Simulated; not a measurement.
# GaAs/InP: short-period superlattices, part 4 of 7

Aim: gap, minibands and decay constants of GaAs/InP superlattices of several periods. The crystals are GaAs zinc blende(001) and InP zinc blende(001), on a common net of side 4.066 Å (+0.0 % and -3.5 % against typed lattice constants near PBE's). Layer spacings come from each crystal relaxed along the normal on that net, and the joins take bond lengths estimated from both crystals. The stacks are then relaxed. The first steps treat the bulk crystals alone. r2SCAN has lattice constants of its own, so the true strain differs.

r2SCAN DFT, plane waves, PAW files (the session's first sound run).

So far, gap on the k-mesh (eV): step 3 (band edges, strain 0, crystal GaAs zinc blende(001)) 0.724; step 5 (the bulk crystal and its band edges, strain -0.0352, crystal InP zinc …) 1.07; step 7 (band edges of the superlattice, atomic layers of each crystal 2×2, k-mesh 6×6×4) 0.803.

## 10. Band edges of the superlattice, atomic layers of each crystal 4×4, k-mesh 6×6×2

Another period, with its own band edges.

Contents of input.yaml:

```yaml
crystal:
  lattice:
    - [4.0658639918, 0.0, 0.0]
    - [0.0, 4.0658639918, 0.0]
    - [0.0, 0.0, 11.6271466205]
  atoms:
    - { symbol: As, position: [0.5, 0.0, -0.0034970933] }
    - { symbol: Ga, position: [0.5, 0.5, 0.1152193667] }
    - { symbol: As, position: [0.0, 0.5, 0.235026472] }
    - { symbol: Ga, position: [0.0, 0.0, 0.3548098391] }
    - { symbol: P, position: [0.5, 0.0, 0.4652397139] }
    - { symbol: In, position: [0.5, 0.5, 0.5964563679] }
    - { symbol: P, position: [0.0, 0.5, 0.7266376978] }
    - { symbol: In, position: [0.0, 0.0, 0.8566969043] }
kpoints:
  mp_grid: { grid: [6, 6, 2] }
  band_path: { path: [VBM, CBM], npoints: 24 }
scf:
  occupations: { method: fixed }
  max_iter: 120
hamiltonian:
  xc: r2scan
output:
  eigenvalues: true
  write_potential: true
  write_density: true
  volumetric_format: npy
```

Command:

```sh
> dft run input.yaml --threads 8 --pin off --max-ram 20480MiB --backend cpu --events-out ev --progress --plain --runs-dir out
```

Numbers of over 12 decimals in the logs are rounded to 6 here.

Log:

```text
[...]
Crystal: 8 atoms, lattice volume = 192.211 Å³
Basis set: ecut = 500 eV, 4931 PW (Γ), exchange–correlation on 120×120×360 points (64 copies of the dense FFT grid, shifted against one another)
Bands: 56, of which v1, the nominal top of the filled ones, is band 46 counted from 1 (45 counted from 0)
Symmetry: 4 space group operations
[...]
k-points: 32 of 72
[...]
SCF iter   1: F=—  HF=-30054.863398 eV  |F-HF|=—  |Δ(HF+E_count)|=         —  Δρ=7.46e-3  dr2=6.63e-2  dr2_τ=3.11e-2  ethr=1.77e-3  ⟨swp⟩=5.2  Hψ=6234  notcnv=0  defer=227
[...]
SCF iter   8: F=-30054.893802 eV  HF=-30054.893802 eV  |F-HF|=1.37e-8  |Δ(HF+E_count)|=   3.67e-8  Δρ=3.37e-6  dr2=4.23e-8  dr2_τ=1.46e-9  ethr=1.09e-10  ⟨swp⟩=11.8  Hψ=8561  notcnv=0
SCF 1 converged in 8 iterations: F = -30054.893802 eV  dr2 = 4.23e-8
[...]
SCF converged after 8 iterations
Free energy (F): -30054.893802 eV
[...]
Internal energy: -30054.893802 eV  (E = F + TS)
E sigma→0 (E₀):  -30054.893802 eV
Fermi energy:    7.402941 eV
[...]
--- Band table (eV; the first three rows and the last of 32) ---
  k-point 0: bands = [... 42 lower, 5.7792, 7.1970, 7.3088, 7.4029, 8.2400, 9.0803, 9.3063, 9.9388, ... 6 higher]
  k-point 1: bands = [... 42 lower, 6.4183, 6.5657, 6.8548, 7.0684, 8.9943, 9.1950, 9.7950, 9.8468, ... 6 higher]
  k-point 2: bands = [... 42 lower, 5.7816, 5.8949, 6.6608, 7.3146, 9.2432, 9.4793, 10.2077, 10.4109, ... 6 higher]
  k-point 31: bands = [... 42 lower, 4.4067, 4.4298, 4.4464, 4.4723, 9.9165, 10.0413, 10.2822, 10.3194, ... 6 higher]
```

Elapsed: 36 s, on 8 threads of Arm Neoverse V2, shared host; peak memory 1.4 GiB; 4.6 min of CPU time.

Numbers from this step:

```
gap on the k-mesh : 0.8370 eV
gap on path       : 0.8370 eV, by band count; negative where bands overlap
```

Levels at VBM (eV): -6.56, -3.90, -3.89, -2.82, -2.71, -1.73, -1.70, -1.65, -1.62, -0.21, -0.09, 0.00, 0.84, 1.68, 1.90, 2.54, 2.65, 3.40, 3.47, 4.10, 4.14, 4.25.

The searched edges give 0.837 eV, as on the mesh.

For the gap on the k-mesh, step 7 gave 0.803 eV; this run, with 8 atoms and atomic layers of each crystal 4×4, gives 0.837 eV.

## 11. Minibands and complex bands along the stacking, atomic layers of each crystal 4×4, k-mesh 6×6×2

This step: r2SCAN DFT, plane waves, PAW files; complex bands by layer matching along the plane's normal.

The whole cell is now the period, so open channels are minibands and Im kz is the decay through the stack.

input.yaml, as its differences from that of step 10:

```diff
@@ -16,3 +16,2 @@
   mp_grid: { grid: [6, 6, 2] }
-  band_path: { path: [VBM, CBM], npoints: 24 }
 scf:
@@ -24,4 +23,6 @@
   eigenvalues: true
-  write_potential: true
-  write_density: true
-  volumetric_format: npy
+  transmission:
+    leads: [[0, 0]]
+    kpoints: [[0.0, 0.0], [0.5, 0.0]]
+    e_range: [-1.5, 2.34]
+    de: 0.05
```

Log:

```text
[...]
Crystal: 8 atoms, lattice volume = 192.211 Å³
Basis set: ecut = 500 eV, 4931 PW (Γ), exchange–correlation on 120×120×360 points (64 copies of the dense FFT grid, shifted against one another)
Bands: 56, of which v1, the nominal top of the filled ones, is band 46 counted from 1 (45 counted from 0)
Symmetry: 4 space group operations
[...]
k-points: 32 of 72
[...]
SCF iter   1: F=—  HF=-30054.863398 eV  |F-HF|=—  |Δ(HF+E_count)|=         —  Δρ=7.46e-3  dr2=6.63e-2  dr2_τ=3.11e-2  ethr=1.77e-3  ⟨swp⟩=5.2  Hψ=6234  notcnv=0  defer=227
[...]
SCF iter   8: F=-30054.893802 eV  HF=-30054.893802 eV  |F-HF|=1.37e-8  |Δ(HF+E_count)|=   3.67e-8  Δρ=3.37e-6  dr2=4.23e-8  dr2_τ=1.46e-9  ethr=1.09e-10  ⟨swp⟩=11.8  Hψ=8561  notcnv=0
SCF 1 converged in 8 iterations: F = -30054.893802 eV  dr2 = 4.23e-8
[...]
transmission: 16 of 32 steps passed
transmission: 32 of 32 steps passed
SCF converged after 8 iterations
Free energy (F): -30054.893802 eV
[...]
Internal energy: -30054.893802 eV  (E = F + TS)
E sigma→0 (E₀):  -30054.893802 eV
Fermi energy:    7.402941 eV
[...]
--- Band table (eV; the first three rows and the last of 32) ---
  k-point 0: bands = [... 42 lower, 5.7792, 7.1970, 7.3088, 7.4029, 8.2400, 9.0803, 9.3063, 9.9388, ... 6 higher]
  k-point 1: bands = [... 42 lower, 6.4183, 6.5657, 6.8548, 7.0684, 8.9943, 9.1950, 9.7950, 9.8468, ... 6 higher]
  k-point 2: bands = [... 42 lower, 5.7816, 5.8949, 6.6608, 7.3146, 9.2432, 9.4793, 10.2077, 10.4109, ... 6 higher]
  k-point 31: bands = [... 42 lower, 4.4067, 4.4298, 4.4464, 4.4723, 9.9165, 10.0413, 10.2822, 10.3194, ... 6 higher]
--- Transmission ---
  basis      : 177 plane waves across, 16 finite elements along
  points     : 2, as listed
[...]
crystal 0  : P2In2As2Ga2, at the sites [0, 0], period 11.6271 Å: whole cells are its period
[...]
channels       : 0.000000e0 a spin
[...]
slowest decay  : 0.0664 /Å at (0.0000, 0.0000)
```

Elapsed: 16 s, on 8 threads; peak memory 1.8 GiB; 2 min of CPU time.

This step gave:

| Property | Result |
| --- | --- |
| decay constant at the filling level, zone centre | 0.06644 Å⁻¹ |
| decay constant at the filling level, slowest listed point | 0.0664 Å⁻¹ |

Lower lead, k parallel (0, 0); values up to 1.5 1/Å, a degenerate pair printed once or twice; energies at which all values exceed this have no row. Table of Im kz of the slowest decaying states by energy, zero at the highest filled level on the SCF mesh:

```csv
energy (eV),decay 1 (Å⁻¹),decay 2 (Å⁻¹),decay 3 (Å⁻¹),decay 4 (Å⁻¹)
-1.5000,0.902,-,-,-
-1.2500,0.866,1.49,1.49,-
-1.0000,0.830,1.48,1.48,-
-0.7500,0.0371,0.0861,0.792,1.46
-0.5000,0.0811,0.752,1.45,1.45
-0.2500,0.711,1.43,1.43,-
0.0000,0.00334,0.0532,0.0969,0.668
0.2500,0.0665,0.158,0.176,0.621
0.5000,0.0632,0.210,0.220,0.570
0.7500,0.0377,0.242,0.249,0.515
1.0000,0.264,0.269,0.451,1.34
1.2500,0.279,0.283,0.373,1.33
1.5000,0.261,0.288,0.291,1.31
1.7500,0.129,0.156,0.292,0.295
2.0000,0.142,0.292,0.295,1.27
2.2500,0.132,0.287,0.290,1.25
```

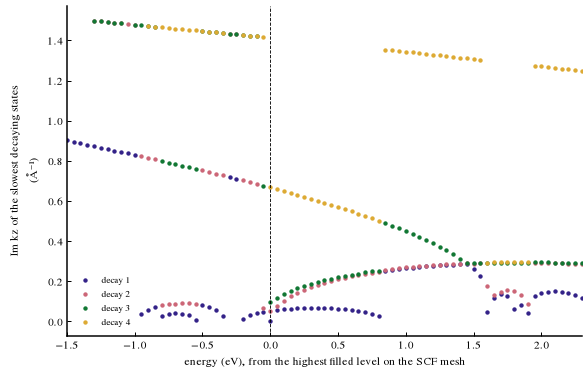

Im kz of the slowest decaying states, plotted against energy.

Lower lead, k parallel (0, 0). Table of Re kz of states that move upwards by energy, zero at the highest filled level on the SCF mesh:

```csv
energy (eV),channel 1 (Å⁻¹),channel 2 (Å⁻¹),channel 3 (Å⁻¹)
-1.5000,-0.222,0.0522,0.0548
-1.2500,-0.188,0.124,0.136
-1.0000,-0.154,0.196,0.243
-0.7500,-0.118,-,-
-0.5000,-0.233,-0.0799,-
-0.2500,-0.193,-0.132,-0.0279
0.0000,-,-,-
0.2500,-,-,-
0.5000,-,-,-
0.7500,-,-,-
1.0000,0.0591,-,-
1.2500,0.107,-,-
1.5000,0.165,-,-
1.7500,0.170,-,-
2.0000,0.173,-,-
2.2500,0.232,-,-
```

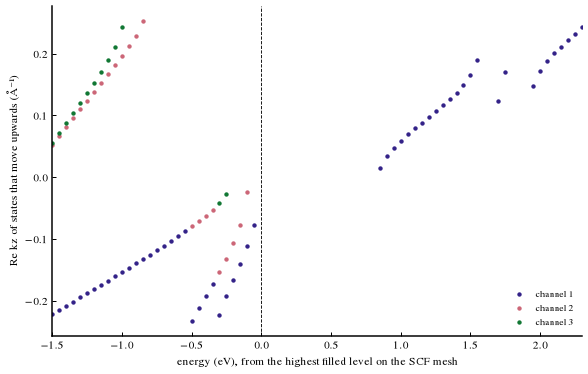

Re kz of states that move upwards against energy.

Lower lead, k parallel (0.5, 0); values up to 1.5 1/Å, a degenerate pair printed once or twice; energies at which all values exceed this have no row. Table of Im kz of the slowest decaying states by energy, zero at the highest filled level on the SCF mesh:

```csv
energy (eV),decay 1 (Å⁻¹),decay 2 (Å⁻¹),decay 3 (Å⁻¹),decay 4 (Å⁻¹)
-1.5000,0.504,0.516,1.15,1.15
-1.2500,0.285,0.364,1.12,1.12
-1.0000,0.0967,0.0974,0.413,0.438
-0.7500,0.132,0.133,0.548,0.554
-0.5000,0.153,0.154,0.603,0.607
-0.2500,0.166,0.166,0.633,0.636
0.0000,0.171,0.172,0.650,0.653
0.2500,0.170,0.171,0.659,0.662
0.5000,0.163,0.165,0.662,0.665
0.7500,0.149,0.151,0.661,0.664
1.0000,0.125,0.127,0.657,0.659
1.2500,0.0818,0.0849,0.649,0.651
1.5000,0.638,0.641,0.751,0.756
1.7500,0.625,0.628,0.712,0.718
2.0000,0.610,0.613,0.672,0.678
2.2500,0.0209,0.0317,0.593,0.595
```

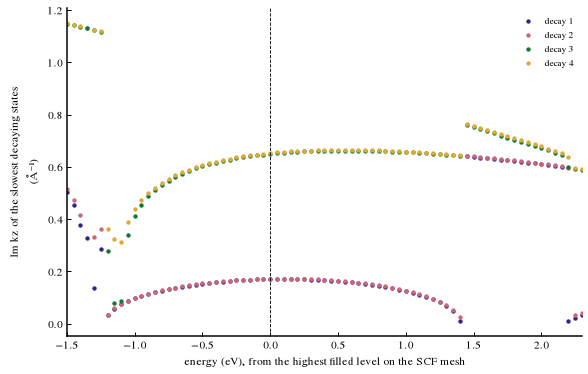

Im kz of the slowest decaying states against energy.

At the listed wavevectors the last open channel is at -0.05 eV and the next at +0.85 eV on the grid. At +0.40 eV, the grid energy nearest the filling level (the middle of the gap on the SCF mesh), the slowest state at the listed wavevectors decays with κ = 0.0664 Å⁻¹, its amplitude falling by e over 15 Å.

## 12. Relaxing the interfaces, stack GaAs 6 / InP 6, atomic layers of each crystal 6×6

This step: r2SCAN DFT, plane waves, PAW files.

System of this step: GaAs (6) / InP (6). The cell holds 12 atoms: 3 As, 3 Ga, 3 P and 3 In. Its edges and angles: a = 4.066 Å, b = 4.066 Å, c = 17.458 Å, α = 90.0°, β = 90.0°, γ = 90.0°. Regions: 0: GaAs, 6 atoms (3 As and 3 Ga); 1: InP, 6 atoms (3 P and 3 In). The structure's axis is c.

The stack is relaxed at a fixed cell, since the spacings at the joins were only estimated. The total length stays as laid.

Contents of input.yaml:

```yaml
crystal:
  lattice:
    - [4.0658639918, 0.0, 0.0]
    - [0.0, 4.0658639918, 0.0]
    - [0.0, 0.0, 17.4576999646]
  atoms:
    - { symbol: As, position: [0.5, 0.0, 0.0] }
    - { symbol: Ga, position: [0.5, 0.5, 0.0800433592] }
    - { symbol: As, position: [0.0, 0.5, 0.1600867184] }
    - { symbol: Ga, position: [0.0, 0.0, 0.2401300776] }
    - { symbol: As, position: [0.5, 0.0, 0.3201734368] }
    - { symbol: Ga, position: [0.5, 0.5, 0.400216796] }
    - { symbol: P, position: [0.0, 0.5, 0.4668227734] }
    - { symbol: In, position: [0.0, 0.0, 0.5537702938] }
    - { symbol: P, position: [0.5, 0.0, 0.6407178141] }
    - { symbol: In, position: [0.5, 0.5, 0.7276653345] }
    - { symbol: P, position: [0.0, 0.5, 0.8146128549] }
    - { symbol: In, position: [0.0, 0.0, 0.9015603752] }
kpoints:
  mp_grid: { grid: [6, 6, 2] }
scf:
  occupations: { method: fixed }
  max_iter: 120
hamiltonian:
  xc: r2scan
output:
  eigenvalues: false
  forces: true
relax:
  f_tol: 0.02
  max_steps: 40
```

Log:

```text
[...]
Crystal: 12 atoms, lattice volume = 288.598 Å³
Basis set: ecut = 500 eV, 7407 PW (Γ), exchange–correlation on 120×120×512 points (64 copies of the dense FFT grid, shifted against one another)
Bands: 83, of which v1, the nominal top of the filled ones, is band 69 counted from 1 (68 counted from 0)
Symmetry: 4 space group operations
[...]
k-points: 32 of 72
[...]
- { symbol: As, position: [0.0, 0.5, 0.156831] }
    - { symbol: Ga, position: [0.0, 0.0, 0.236721] }
    - { symbol: As, position: [0.5, 0.0, 0.316469] }
    - { symbol: Ga, position: [0.5, 0.5, 0.396334] }
    - { symbol: P, position: [0.0, 0.5, 0.469940] }
    - { symbol: In, position: [0.0, 0.0, 0.557438] }
    - { symbol: P, position: [0.5, 0.0, 0.644162] }
    - { symbol: In, position: [0.5, 0.5, 0.730926] }
    - { symbol: P, position: [0.0, 0.5, 0.817822] }
    - { symbol: In, position: [0.0, 0.0, 0.904564] }
[...]
[key lines of the parts left out:]
SCF converged after 2 iterations
Free energy (F): -45082.353229 eV
Fermi energy:    7.393010 eV
```

The job ended after 60 s (8 threads; peak memory 2.2 GiB).

Relaxation path:

```csv
step,energy less that of the first step (eV),largest force component (eV/Å)
1,0.0000,0.7803
2,-0.0287,0.8112
3,-0.0796,0.1326
4,-0.0809,0.0341
5,-0.0810,0.0018
```

Forces are held to the 4 operations that the run works with; a distortion that breaks them can't arise in this run.

The atoms that moved most (Å):

```csv
atom,dx,dy,dz,length
Ga6,0.000,0.000,-0.068,0.068
As5,0.000,0.000,-0.065,0.065
In8,0.000,0.000,0.064,0.064
P9,0.000,0.000,0.060,0.060
Ga4,0.000,0.000,-0.060,0.060
In10,0.000,0.000,0.057,0.057
As3,0.000,0.000,-0.057,0.057
Ga2,0.000,0.000,-0.056,0.056
```

The largest force component on a free atom ends at 0.0018 eV/Å.

## 13. Band edges of the superlattice, atomic layers of each crystal 6×6, k-mesh 6×6×2

Another period, with its own band edges.

Contents of input.yaml:

```yaml
crystal:
  lattice:
    - [4.0658639918, 0.0, 0.0]
    - [0.0, 4.0658639918, 0.0]
    - [0.0, 0.0, 17.4576999646]
  atoms:
    - { symbol: As, position: [0.5, 0.0, -0.0022312346] }
    - { symbol: Ga, position: [0.5, 0.5, 0.0768231692] }
    - { symbol: As, position: [0.0, 0.5, 0.1568314542] }
    - { symbol: Ga, position: [0.0, 0.0, 0.2367207396] }
    - { symbol: As, position: [0.5, 0.0, 0.3164694549] }
    - { symbol: Ga, position: [0.5, 0.5, 0.396333781] }
    - { symbol: P, position: [0.0, 0.5, 0.4699404463] }
    - { symbol: In, position: [0.0, 0.0, 0.5574381675] }
    - { symbol: P, position: [0.5, 0.0, 0.6441624939] }
    - { symbol: In, position: [0.5, 0.5, 0.7309256446] }
    - { symbol: P, position: [0.0, 0.5, 0.8178218478] }
    - { symbol: In, position: [0.0, 0.0, 0.9045638694] }
kpoints:
  mp_grid: { grid: [6, 6, 2] }
  band_path: { path: [VBM, CBM], npoints: 24 }
scf:
  occupations: { method: fixed }
  max_iter: 120
hamiltonian:
  xc: r2scan
output:
  eigenvalues: true
  write_potential: true
  write_density: true
  volumetric_format: npy
```

Log:

```text
[...]
Crystal: 12 atoms, lattice volume = 288.598 Å³
Basis set: ecut = 500 eV, 7407 PW (Γ), exchange–correlation on 120×120×512 points (64 copies of the dense FFT grid, shifted against one another)
Bands: 83, of which v1, the nominal top of the filled ones, is band 69 counted from 1 (68 counted from 0)
Symmetry: 4 space group operations
[...]
k-points: 32 of 72
[...]
--- Band table (eV; the first three rows and the last of 32) ---
  k-point 0: bands = [... 65 lower, 6.3921, 7.1895, 7.2988, 7.3930, 8.2397, 9.0176, 9.1716, 9.4383, ... 10 higher]
  k-point 1: bands = [... 65 lower, 6.7959, 6.8901, 7.1000, 7.2684, 8.9377, 9.1096, 9.1302, 9.2786, ... 10 higher]
  k-point 2: bands = [... 65 lower, 6.4386, 6.4562, 6.7254, 7.3061, 9.1934, 9.5346, 9.6096, 9.7925, ... 10 higher]
  k-point 31: bands = [... 65 lower, 4.5091, 4.5215, 4.5817, 4.6022, 9.4741, 9.5892, 9.6002, 9.7493, ... 10 higher]
[key lines of the parts left out:]
SCF converged after 8 iterations
Free energy (F): -45082.353229 eV
Fermi energy:    7.393029 eV
```

Run time: 96 s. Hardware: 8 threads; peak memory 2.5 GiB.

Levels at VBM (eV): -6.57, -5.14, -5.13, -2.84, -2.73, -2.57, -2.56, -2.28, -2.24, -2.14, -2.11, -1.06, -1.04, -1.02, -1.00, -0.20, -0.09, 0.00, 0.85, 1.62, 1.78, 2.05, 2.21, 2.79, 2.84, 3.08, 3.23, 3.24, 3.34, 4.09, 4.13, 4.18.

The searched edges give 0.847 eV, as on the mesh.

Between step 7 and this run (12 atoms and atomic layers of each crystal 6×6) the value for the gap on the k-mesh moves from 0.803 eV to 0.847 eV.

## 14. Minibands and complex bands along the stacking, atomic layers of each crystal 6×6, k-mesh 6×6×2

This step: r2SCAN DFT, plane waves, PAW files; complex bands by layer matching along the plane's normal.

The whole cell is now the period, so open channels are minibands and Im kz is the decay through the stack.

input.yaml, as its differences from that of step 13:

```diff
@@ -20,3 +20,2 @@
   mp_grid: { grid: [6, 6, 2] }
-  band_path: { path: [VBM, CBM], npoints: 24 }
 scf:
@@ -28,4 +27,6 @@
   eigenvalues: true
-  write_potential: true
-  write_density: true
-  volumetric_format: npy
+  transmission:
+    leads: [[0, 0]]
+    kpoints: [[0.0, 0.0], [0.5, 0.0]]
+    e_range: [-1.5, 2.35]
+    de: 0.05
```

Log:

```text
[...]
Crystal: 12 atoms, lattice volume = 288.598 Å³
Basis set: ecut = 500 eV, 7407 PW (Γ), exchange–correlation on 120×120×512 points (64 copies of the dense FFT grid, shifted against one another)
Bands: 83, of which v1, the nominal top of the filled ones, is band 69 counted from 1 (68 counted from 0)
Symmetry: 4 space group operations
[...]
k-points: 32 of 72
[...]
k-point 2: bands = [... 65 lower, 6.4386, 6.4562, 6.7254, 7.3061, 9.1934, 9.5346, 9.6096, 9.7925, ... 10 higher]
  k-point 31: bands = [... 65 lower, 4.5091, 4.5215, 4.5817, 4.6022, 9.4741, 9.5892, 9.6002, 9.7493, ... 10 higher]
--- Transmission ---
  basis      : 177 plane waves across, 24 finite elements along
  points     : 2, as listed
[...]
channels       : 0.000000e0 a spin
[...]
slowest decay  : 0.0665 /Å at (0.0000, 0.0000)
[key lines of the parts left out:]
SCF converged after 8 iterations
Free energy (F): -45082.353229 eV
Fermi energy:    7.393029 eV
```

Run time: 31 s. Hardware: 8 threads; peak memory 2.4 GiB.

Lower lead, k parallel (0, 0); values up to 1.032 1/Å, a degenerate pair printed once or twice; energies at which all values exceed this have no row. The Im kz of the slowest decaying states by energy, zero at the highest filled level on the SCF mesh:

```csv
energy (eV),decay 1 (Å⁻¹),decay 2 (Å⁻¹),decay 3 (Å⁻¹),decay 4 (Å⁻¹)
-1.500,0.903,-,-,-
-1.000,0.831,-,-,-
-0.500,0.00813,0.0603,0.754,-
0.000,0.00361,0.0529,0.0981,0.670
0.500,0.0634,0.213,0.220,0.573
1.000,0.266,0.270,0.454,-
1.500,0.269,0.289,0.291,-
2.000,0.0659,0.194,0.292,0.294
```

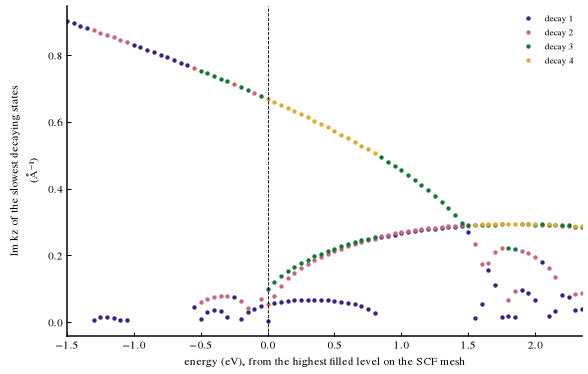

Im kz of the slowest decaying states against energy.

At the listed wavevectors the last open channel is at -0.05 eV and the next at +0.85 eV on the grid. At +0.40 eV, the grid energy nearest the filling level (the middle of the gap on the SCF mesh), the slowest state at the listed wavevectors decays with κ = 0.0665 Å⁻¹, its amplitude falling by e over 15 Å.

(Continued in part 5 of 7.)

[Logs are printed without paths, hosts, clocks, repeated set-up lines and the standing remarks that a program may print on its own settings, such as how far it seeks lower states.]

[Hosts, paths, dates, database ids (printed as entryN), source tags and the programs' standing remarks are cut or masked in the printed files.]
